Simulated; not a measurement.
# C3H8O2 (1,3-propanediol): CCSD(T)/def2-SVP

What is the electronic atomisation energy of C3H8O2 (1,3-propanediol) at CCSD(T)/def2-SVP? 

The results are computed with an electronic-structure code.

30 further runs of the same task are left out: 30 set aside as unsound or not needed. Runs told in other sessions of the task aren't counted.

## (1) The molecule

The species is C3H8O2 (13 atoms), meant as a singlet with charge 0. As SMILES, `OCCCO`. The shape is that of a PBE0-D4/def2-TZVP optimisation. This is one conformer, not always the lowest.

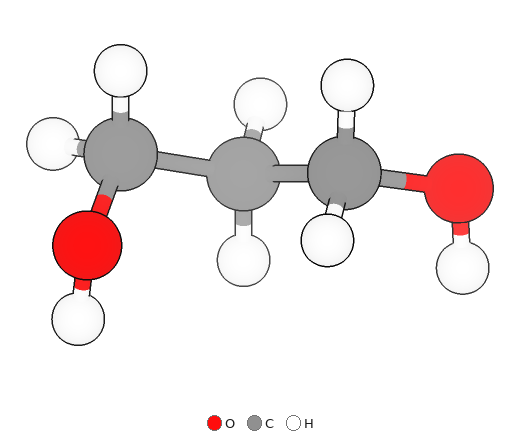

Viewed from a chosen angle; oxygen red, carbon grey, hydrogen white.

## (2) A single-point energy at CCSD(T)/def2-SVP

File input.yaml:

```yaml
crystal:
  periodic: [false, false, false]
  atoms:
    - {symbol: O, position_ang: [-1.700630, -0.003470, 1.174870]}
    - {symbol: C, position_ang: [-0.319630, -0.261510, 1.337730]}
    - {symbol: C, position_ang: [0.526130, 0.253050, 0.188020]}
    - {symbol: C, position_ang: [0.198030, -0.412790, -1.135130]}
    - {symbol: O, position_ang: [1.011020, 0.045840, -2.196220]}
    - {symbol: H, position_ang: [-1.833810, 0.947480, 1.200030]}
    - {symbol: H, position_ang: [0.046680, 0.152680, 2.286240]}
    - {symbol: H, position_ang: [-0.231950, -1.349500, 1.408190]}
    - {symbol: H, position_ang: [1.584880, 0.091560, 0.416950]}
    - {symbol: H, position_ang: [0.389740, 1.340160, 0.097900]}
    - {symbol: H, position_ang: [-0.866850, -0.287680, -1.364810]}
    - {symbol: H, position_ang: [0.386640, -1.487450, -1.061070]}
    - {symbol: H, position_ang: [0.809710, 0.971640, -2.352680]}
basis:
  gaussian:
    orbitals: def2-SVP
total_charge: 0
correlation:
  method: ccsd_t
  frozen_orbitals: {C: 1, H: 0, O: 1}
accuracy: high
scf:
  omitted_lower_state_checks: [cluster_reference, increment]
```

On the command line:

```
$ dft run input.yaml --threads 1 --pin off --max-ram 3480MiB --events-out events.jsonl --progress --plain --runs-dir runs
```

Output:

```text
Warning: RAYON_NUM_THREADS=1 ignored (pool sized by the plan → 1); use --threads N
[... 11 lines left out ...]
5 core orbitals not correlated: weight in the atoms' cores, before any rotation towards them, 1.000 or more for the frozen orbitals, at most 0.000 for the correlated occupied ones
[... 24 lines left out ...]
Total energy: -7310.02401821 eV, -268.6384277569 hartree
Checks for a lower state left out: cluster_reference, increment
```

Wall time 77 s (1 thread of Arm Neoverse V1, shared host); peak memory 1.1 GiB.

## (3) The C atom at the same level

File molecule.yaml:

```yaml
crystal:
  periodic: [false, false, false]
  atoms:
    - {symbol: C, position_ang: [0.000000, 0.000000, 0.000000]}
basis:
  gaussian:
    orbitals: def2-SVP
magnetization:
  spin_polarized: true
  initial_magnetization: 2
correlation:
  method: ccsd_t
  frozen_orbitals: {C: 1}
accuracy: high
scf:
  omitted_lower_state_checks: [cluster_reference, increment]
```

Run the same way, it converges to -37.71541 Eh (log not shown).

## (4) The H atom: the energy at UHF/def2-SVP

File run.yaml:

```yaml
crystal:
  periodic: [false, false, false]
  atoms:
    - {symbol: H, position_ang: [0.000000, 0.000000, 0.000000]}
basis:
  gaussian:
    orbitals: def2-SVP
magnetization:
  spin_polarized: true
  initial_magnetization: 1
hamiltonian:
  xc: hf
accuracy: high
```

Run the same way, it converges to -0.49928 Eh (log not shown).

## (5) The O atom

File input.yaml:

```yaml
crystal:
  periodic: [false, false, false]
  atoms:
    - symbol: O
      position_ang: [0.000000, 0.000000, 0.000000]
basis:
  gaussian: {orbitals: def2-SVP}
scf: {omitted_lower_state_checks: [cluster_reference, increment]}
correlation: {method: ccsd_t, frozen_orbitals: {O: 1}}
magnetization: {spin_polarized: true, initial_magnetization: 2}
accuracy: high
```

On the command line:

```
$ dft run input.yaml --threads 1 --pin off --max-ram 3480MiB --events-out events.jsonl --progress --plain --runs-dir runs
```

Output:

```text
Warning: RAYON_NUM_THREADS=1 ignored (pool sized by the plan → 1); use --threads N
[... 13 lines left out ...]
1 core orbitals not correlated: weight in the atoms' cores, before any rotation towards them, 1.000 or more for the frozen orbitals, at most 0.000 for the correlated occupied ones
[... 18 lines left out ...]
Total energy: -2036.43130283 eV, -74.8374700364 hartree
Checks for a lower state left out: cluster_reference, increment
```

Wall time 0.26 s (1 thread of Arm Neoverse V1, shared host).

## (6) Outcome

Level: CCSD(T)/def2-SVP, 5 core orbitals frozen.

```
                                             quantity          value
                               molecule: total energy  -268.63843 Eh
molecule: correlation energy (5 core orbitals frozen)     -873.0 mEh
                             molecule: (T) correction     -21.48 mEh
                              molecule: T1 diagnostic          0.009
                                 C atom: total energy   -37.71541 Eh
   C atom: correlation energy (1 core orbital frozen)      -70.2 mEh
                               C atom: (T) correction      -1.01 mEh
            C atom: ⟨S²⟩ of the reference determinant          2.007
                                C atom: T1 diagnostic          0.007
                                 H atom: total energy    -0.49928 Eh
                                         H atom: ⟨S²⟩          0.750
                                 O atom: total energy   -74.83747 Eh
   O atom: correlation energy (1 core orbital frozen)     -117.4 mEh
                               O atom: (T) correction      -0.83 mEh
            O atom: ⟨S²⟩ of the reference determinant          2.005
                                O atom: T1 diagnostic          0.003
                        electronic atomisation energy      49.608 eV
```

**Reading.** Taking the molecule apart into free atoms costs 49.61 eV (4786 kJ/mol), before zero-point energy and without spin-orbit coupling. The triples (molecule) make up 2.5 % of the correlation energy. The triples (C atom) make up 1.4 % of the correlation energy. The triples (O atom) make up 0.7 % of the correlation energy.
